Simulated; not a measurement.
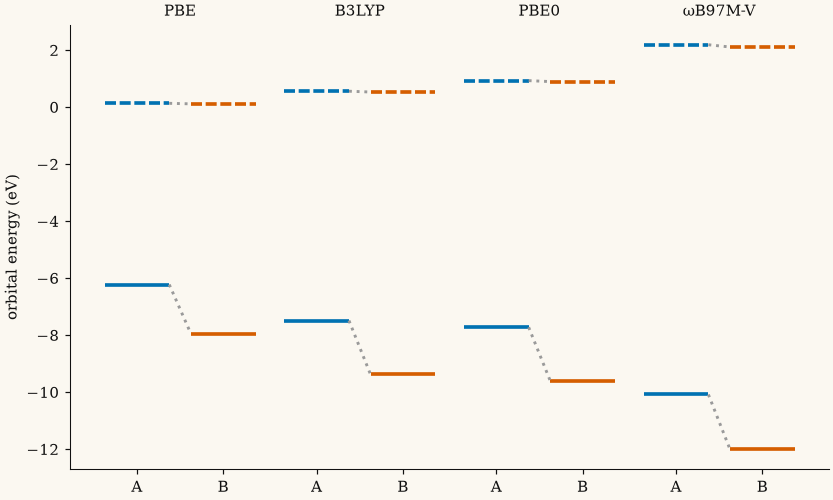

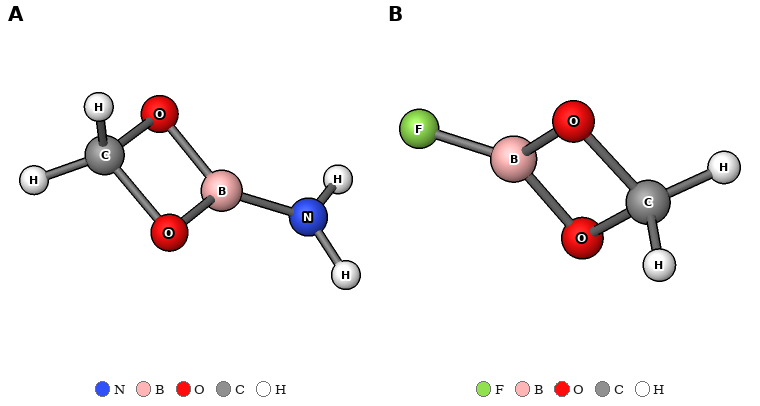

One change: A, CH₄BNO₂ (SMILES NB1OCO1), becomes B, CH₂BFO₂ (SMILES FB1OCO1). NH₂ on B is replaced by F. HOMO (solid) and LUMO (dashed) computed in def2-TZVPP at PBE0-D4/def2-TZVP geometries, both minima by their frequencies, gas phase. Empty levels above zero depend strongly on the basis.

> What does the change do to HOMO and LUMO?

PBE: the HOMO falls by 1.72 eV, the LUMO falls by 0.02 eV, and the separation goes from 6.36 to 8.06 eV. B3LYP: the HOMO falls by 1.89 eV, the LUMO falls by 0.03 eV, and the separation goes from 8.05 to 9.91 eV. PBE0: the HOMO falls by 1.88 eV, the LUMO falls by 0.03 eV, and the separation goes from 8.65 to 10.50 eV. ωB97M-V: the HOMO falls by 1.92 eV, the LUMO falls by 0.08 eV, and the separation goes from 12.27 to 14.11 eV.

> Do the functionals agree on the effect?

They agree on the direction for both levels; the HOMO shift lies between −1.92 and −1.72 eV and the LUMO shift between −0.08 and −0.02 eV, while the separations themselves differ by up to 6.1 eV between functionals.
